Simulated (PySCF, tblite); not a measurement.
**CH3BrClSi radical: geometry, infrared bands and EPR parameters**

Wanted: the infrared bands and EPR parameters of CH3BrClSi radical (`ClC[SiH]Br`), by calculation.

Computed with tblite 0.8.0 and PySCF 2.14.0, with density-fitted response routines of our own, on a single molecule in the gas phase. Atoms are numbered from 0 throughout.

### Step 1. The molecule as given

7 atoms, charge 0, multiplicity 2; geometry from: force field or distance geometry start.

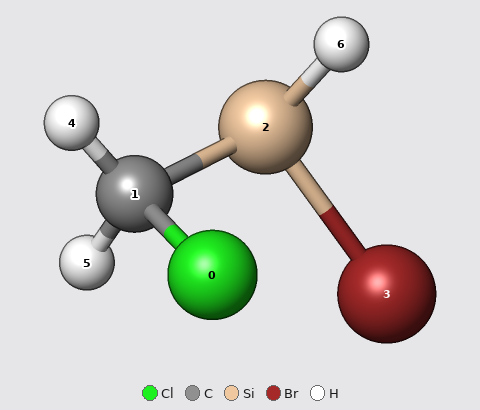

As it starts; chlorine green, carbon grey, silicon light orange, bromine red, hydrogen white, atoms numbered; sticks join atoms by distance.

### Step 2. Relaxing the molecule with GFN2-xTB

The job: settings as JSON, then the geometry in Å.

```
{"job": {"kind": "relax", "xc": "GFN2-xTB", "basis": "xTB"}, "charge": 0, "multiplicity": 2}
Cl    -0.630600    -1.274800     1.129800
C     -0.866800    -0.055700    -0.175800
Si     0.804500     0.797700    -0.310300
Br     2.256300    -0.907300    -0.603300
H     -1.685200     0.623700     0.086900
H     -1.020100    -0.578200    -1.145400
H      1.145200     1.399500     0.991100
```

Run with:

```sh
> OMP_NUM_THREADS=1 python probes_run.py task.json out
```

The driver reads the jobs from task.json and runs them one after another.

The log of the run:

```text
step      E/eV     max force
  0    -381.14564    0.940
  1    -381.17693    0.604
  2    -381.20722    0.544
  3    -381.22248    0.419
  4    -381.23515    0.315
  5    -381.24044    0.274
  6    -381.24838    0.326
  7    -381.25368    0.236
  8    -381.25892    0.252
  9    -381.26407    0.245
 10    -381.26946    0.279
 11    -381.27352    0.225
 12    -381.27571    0.158
 13    -381.27701    0.146
 14    -381.27853    0.174
 15    -381.28015    0.177
 16    -381.28122    0.112
 17    -381.28163    0.047
 18    -381.28177    0.036
 19    -381.28190    0.037
 20    -381.28205    0.041
 21    -381.28219    0.044
 22    -381.28235    0.055
 23    -381.28256    0.063
 24    -381.28289    0.072
 25    -381.28346    0.108
 26    -381.28443    0.141
 27    -381.28571    0.128
 28    -381.28663    0.084
 29    -381.28717    0.071
 30    -381.28752    0.060
 31    -381.28782    0.065
 32    -381.28814    0.063
 33    -381.28843    0.044
 34    -381.28863    0.034
 35    -381.28875    0.027
 36    -381.28883    0.028
 37    -381.28893    0.036
 38    -381.28909    0.042
 39    -381.28929    0.036
 40    -381.28946    0.031
 41    -381.28958    0.027
 42    -381.28965    0.021
 43    -381.28970    0.024
 44    -381.28976    0.018
 45    -381.28980    0.014
 46    -381.28981    0.008
```

Relaxation path: (not every step is listed)

```csv
step,energy from step 0 (eV),largest force (eV/Å)
0,0.0000,0.9399
1,-0.0313,0.6038
2,-0.0616,0.5437
3,-0.0768,0.4194
4,-0.0895,0.3145
5,-0.0948,0.2742
6,-0.1027,0.3264
7,-0.1080,0.2361
8,-0.1133,0.2525
11,-0.1279,0.2252
14,-0.1329,0.1736
17,-0.1360,0.0470
20,-0.1364,0.0410
23,-0.1369,0.0631
26,-0.1388,0.1405
29,-0.1415,0.0708
32,-0.1425,0.0626
35,-0.1431,0.0267
38,-0.1434,0.0416
41,-0.1439,0.0270
42,-0.1440,0.0209
43,-0.1441,0.0236
44,-0.1441,0.0179
45,-0.1442,0.0142
46,-0.1442,0.0078
```

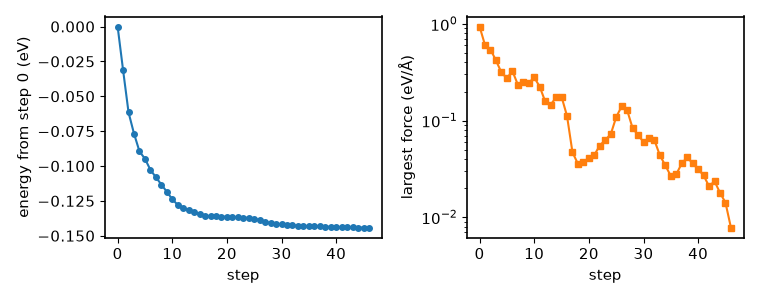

Energy and force, step by step.

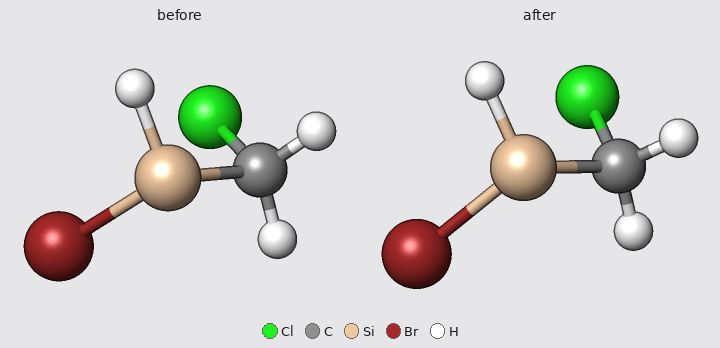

The geometry before (left) and after (right).

Close pairs (by a distance rule), those that changed most:

```csv
bond,before (Å),after (Å),change (Å)
Si2–Br3,2.258,2.230,-0.029
C1–H5,1.112,1.088,-0.024
C1–Si2,1.881,1.904,+0.022
Si2–H6,1.474,1.454,-0.020
C1–H4,1.096,1.087,-0.009
Cl0–C1,1.802,1.804,+0.002
```

The end geometry stands in the next job.

### Step 3. Harmonic vibrations with GFN2-xTB

The job: settings as JSON, then the geometry in Å.

```
{"job": {"kind": "ir", "xc": "GFN2-xTB", "basis": "xTB"}, "charge": 0, "multiplicity": 2}
Cl    -0.917979    -1.139292     1.280213
C     -0.854445    -0.085736    -0.182443
Si     0.841759     0.778036    -0.213919
Br     2.387952    -0.692986    -0.859636
H     -1.682401     0.613289    -0.102819
H     -1.018313    -0.728582    -1.044905
H      1.246761     1.260176     1.096431
```

The log of the run:

```text
mode    cm-1     km/mol
  1      41.3      2.28
  2     121.6      1.68
  3     198.2     26.16
  4     393.6      5.36
  5     504.0     47.34
  6     584.1    113.31
  7     655.8     14.39
  8     722.6     73.55
  9     728.6     85.60
 10    1081.3     12.78
 11    1178.9     13.74
 12    1420.1      6.41
 13    2325.3    202.83
 14    2988.0      4.04
 15    3003.5      2.96
```

Which atoms move in the most intense modes:

```csv
cm⁻¹,km/mol,atoms
198,26.2,"Si2 36 %, Cl0 26 %, C1 19 %, H6 11 %"
504,47.3,"H6 80 %, Si2 17 %"
584,113.3,H6 88 %
656,14.4,"C1 65 %, Cl0 25 %"
723,73.5,"C1 54 %, Si2 29 %"
729,85.6,"H5 34 %, H4 30 %, C1 25 %"
1179,13.7,"H4 46 %, H5 37 %, C1 15 %"
2325,202.8,H6 97 %
```

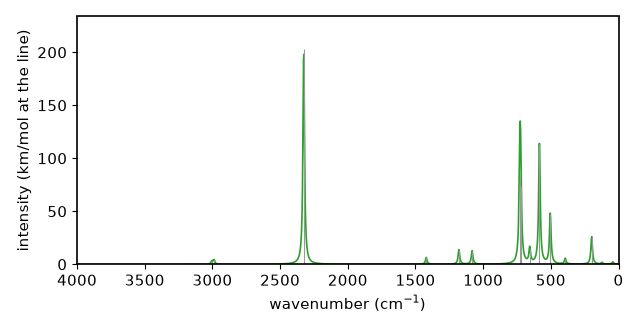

The infrared spectrum from these modes, unscaled. Lines are broadened to a width of 14 cm⁻¹ (Lorentzian).

### Step 4. EPR parameters: B3LYP/def2-TZVP-core+pcH-1

Settings changed since step 3:

```diff
@@ -1,2 +1,2 @@
-{"job": {"kind": "ir", "xc": "GFN2-xTB", "basis": "xTB"}, "charge": 0, "multiplicity": 2}
+{"job": {"kind": "epr", "basis": "pcH-1"}, "charge": 0, "multiplicity": 2}
 Cl    -0.917979    -1.139292     1.280213
```

Method: UKS B3LYP, def2-TZVP-core on Br, pcH-1 on C Cl H Si, non-relativistic, mean-field spin-orbit, GIAO.

The log of the run:

```text
UKS, coarse grid
  cycle   1  E = -3363.77372971  |g| = 1.57e+00
  cycle   2  E = -3363.78762950  |g| = 5.08e-01
  cycle   3  E = -3363.80891004  |g| = 2.36e-01
  cycle   4  E = -3363.82348627  |g| = 4.91e-02
  cycle   5  E = -3363.82458599  |g| = 1.25e-02
  cycle   6  E = -3363.82464645  |g| = 4.08e-03
  cycle   7  E = -3363.82465559  |g| = 8.46e-04
UKS, final grid
  cycle   1  E = -3363.82465757  |g| = 1.14e-03
  cycle   2  E = -3363.82465694  |g| = 1.63e-03
  cycle   3  E = -3363.82465816  |g| = 1.12e-04
  cycle   4  E = -3363.82465817  |g| = 4.27e-05
  cycle   5  E = -3363.82465817  |g| = 1.16e-05
E = -3363.82465817 Eh   <S^2> = 0.7518 (exact 0.7500)
g shifts (ppm)      1          2          3
  rmc          -179       -179       -179
  gc              9         66         58
  oz_so        -507       8216      29893
  total        -676       8104      29772
hyperfine (MHz)  atom isotope    a_iso     a_fc   dipolar eigenvalues
    0  35Cl      18.31      18.09    -14.59    -12.27     26.86
    1   13C      79.77      79.65     -5.64     -4.23      9.87
    2  29Si    -556.32    -555.21   -158.84     78.33     80.51
    3  79Br      51.58      48.55    -97.32    -84.67    181.98
    4    1H      -3.25      -3.25     -4.47     -2.51      6.99
    5    1H      -3.92      -3.96     -3.82     -2.34      6.16
    6    1H      98.96      98.81     -7.80      0.17      7.63
```

It took 62 s on 1 thread of Arm Neoverse V2, shared host; peak memory 0.8 GiB.

Principal g values 2.00164, 2.01042, 2.03209; g(iso) = 2.01472, against 2.00232 for a free electron.

Mean a(iso) over the nuclei that a row names, and the largest dipolar term of the row (other rows stand at the frozen geometry):

```csv
nuclei,isotope,a(iso) (MHz),"a(iso) (G, at g = 2.0023)",largest dipolar term (MHz)
Si2,29Si,-556.3,-198.5,-158.8
H6,1H,99.0,35.3,-7.8
C1,13C,79.8,28.5,9.9
Br3,79Br,51.6,18.4,182.0
Cl0,35Cl,18.3,6.5,26.9
"H4, H5",1H,-3.6,-1.3,7.0
```

Mulliken spin populations:

```csv
atom,value (e)
Cl0,0.05
C1,0.02
Si2,0.82
Br3,0.07
H4,0.00
H5,0.00
H6,0.03
```

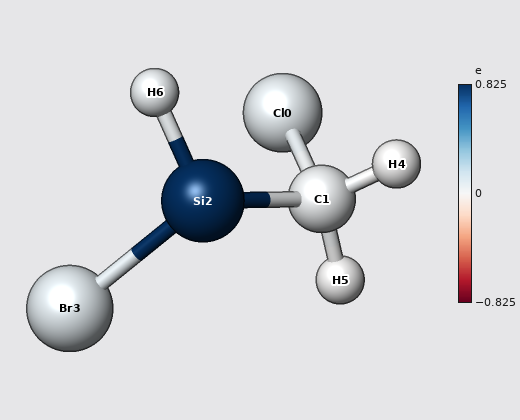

Mulliken spin populations, as colours on the atoms.

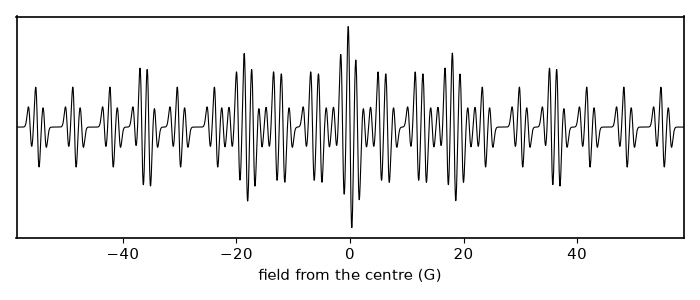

First-order isotropic spectrum (first derivative, main isotopes with spin only, couplings over 0.8 MHz, Gaussian width 0.3 G; couplings of the frozen geometry, rotation of groups not averaged beyond the rows shown).

The fields below are evaluated on a grid from the run's orbitals.

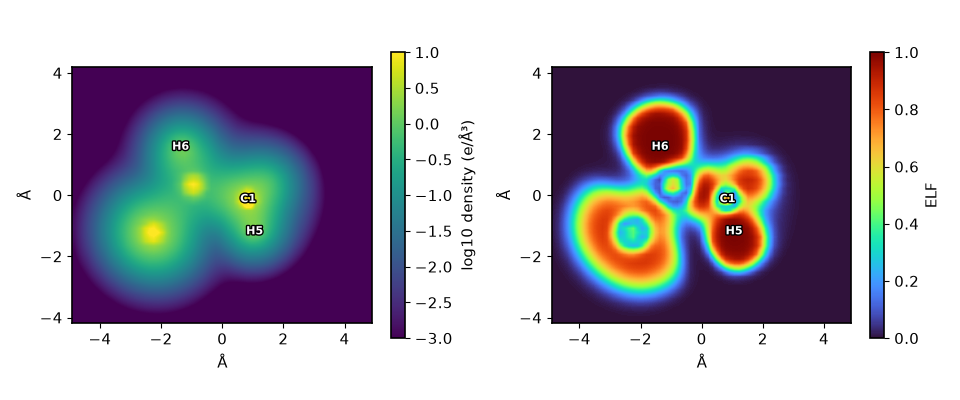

Density (left) and ELF (right) in a plane through or near 3 of the atoms.

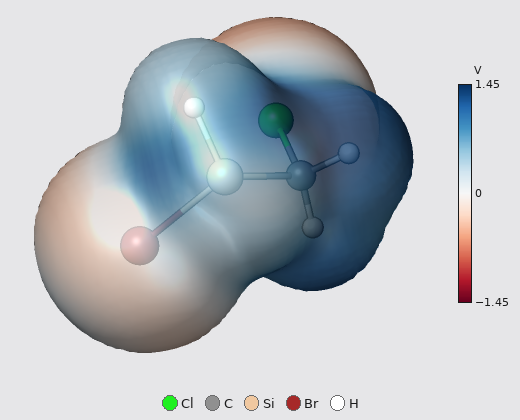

The potential that a unit positive charge feels on the 0.002 e/bohr³ surface, from -0.62 V near Cl0 to 1.45 V near H4.

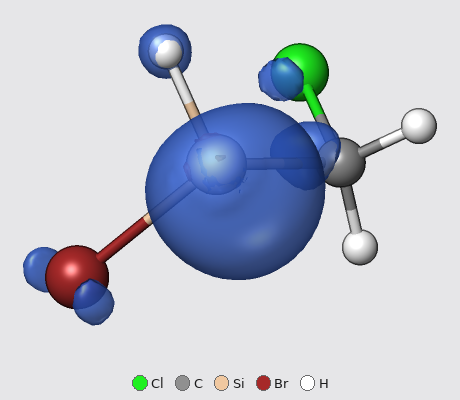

Spin density at ±0.05 e/Å³ (alpha excess blue, beta excess red).

### Step 5. Results

| quantity | value |
| --- | --- |
| strongest single infrared mode (GFN2-xTB) | 2325 cm⁻¹, 203 km/mol |
| zero-point energy (GFN2-xTB) | 22.8 kcal/mol |
| g(iso) (B3LYP) | 2.01472 |
| ⟨S²⟩ | 0.752 (exact 0.75) |
| largest a(iso) (averaged by class) | 29Si on Si2, -556.3 MHz |
| surface potential, least and greatest | -0.62 V and 1.45 V |

**Reading.** Over 46 steps the energy fell by 0.144 eV; of the close pairs, Si2–Br3 changed most, 2.258 to 2.230 Å. All 15 modes are real, so the xTB geometry is a minimum. The strongest single mode, at 2325 cm⁻¹, moves mainly H6. Unscaled tight-binding wavenumbers are off by several per cent, some by more. Its intensities can rank the bands wrongly. Si2 carries the largest spin population, 0.82 e. The isotropic g lies 12.4 ppt above the free-electron value. The hyperfine terms hold no scalar relativity, which the heavier nuclei need.
